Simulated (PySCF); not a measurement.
C$_{4}$H$_{9}$BO (SMILES CB(C)(C)<-[C-]#[O+])

```yaml
atoms:
  - { symbol: B, position_ang: [-0.0030, -0.0060, 0.1515] }
  - { symbol: C, position_ang: [-0.0101, 0.0079, 1.7129] }
  - { symbol: O, position_ang: [-0.0114, 0.0200, 2.8446] }
  - { symbol: C, position_ang: [1.5779, 0.0032, -0.2711] }
  - { symbol: H, position_ang: [1.5970, 0.0055, -1.3739] }
  - { symbol: H, position_ang: [2.1346, -0.8878, 0.0608] }
  - { symbol: H, position_ang: [2.1259, 0.8978, 0.0647] }
  - { symbol: C, position_ang: [-0.7988, 1.3544, -0.2915] }
  - { symbol: H, position_ang: [-0.8270, 1.3458, -1.3943] }
  - { symbol: H, position_ang: [-0.2930, 2.2842, 0.0138] }
  - { symbol: H, position_ang: [-1.8422, 1.3985, 0.0586] }
  - { symbol: C, position_ang: [-0.7819, -1.3803, -0.2742] }
  - { symbol: H, position_ang: [-1.8312, -1.4209, 0.0588] }
  - { symbol: H, position_ang: [-0.2784, -2.3013, 0.0602] }
  - { symbol: H, position_ang: [-0.7912, -1.3974, -1.3770] }
```

Geometry: PBE0-D3(BJ)/def2-SVP.

All numbers below come from wB97X-D/def2-SVPD, SCF density, gas phase in PySCF 2.14.0.

What will maps of the electron density and electron localisation function show?

Answer. C–O (1.13 Å): ρ at the midpoint is about 4 e/Å³; the ELF peaks at about 0.85 between the atoms (a multiple bond).
C–B (1.56 Å): the density is about 1.3 e/Å³ at the midpoint; the ELF peaks at about 1 between the atoms; a shared electron pair.
C–H (1.10 Å): the density is about 1.9 e/Å³ at the midpoint; the ELF climbs to about 1 towards the hydrogen, as it does in any bond to H: a covalent bond by its length.
C–B (1.64 Å): the density is about 1.2 e/Å³ at the midpoint; the ELF peaks at about 0.95 between the atoms, as expected for a shared electron pair.

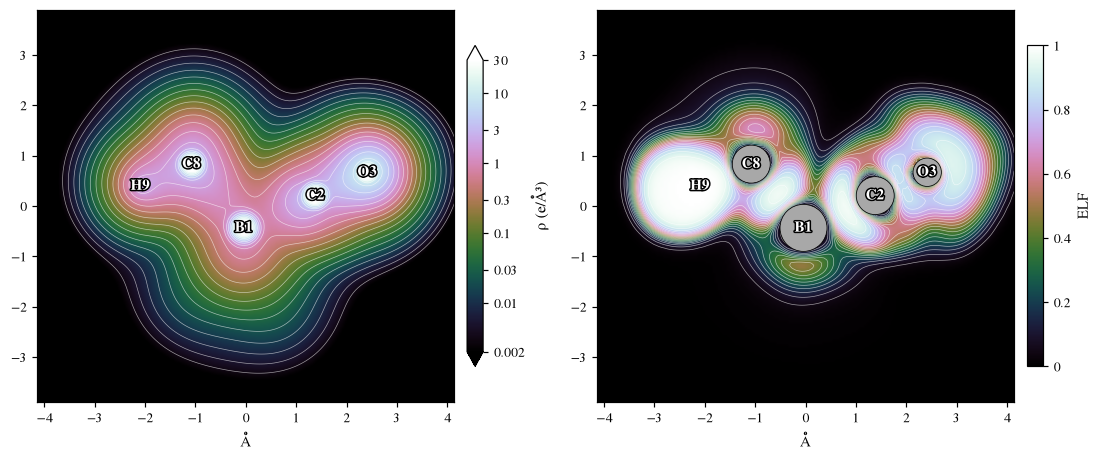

Computed electron density and electron localisation function on the plane of atoms C2, B1 and C8, in this order. Grey discs cover the atomic cores in the ELF map. 

The TDDFT wB97X-D/def2-SVPD run behind this (15 atoms in its input) needed 33 s on one thread of Arm Neoverse V1, with a peak memory of 0.89 GiB. The host was shared with other jobs, which can slow a run.
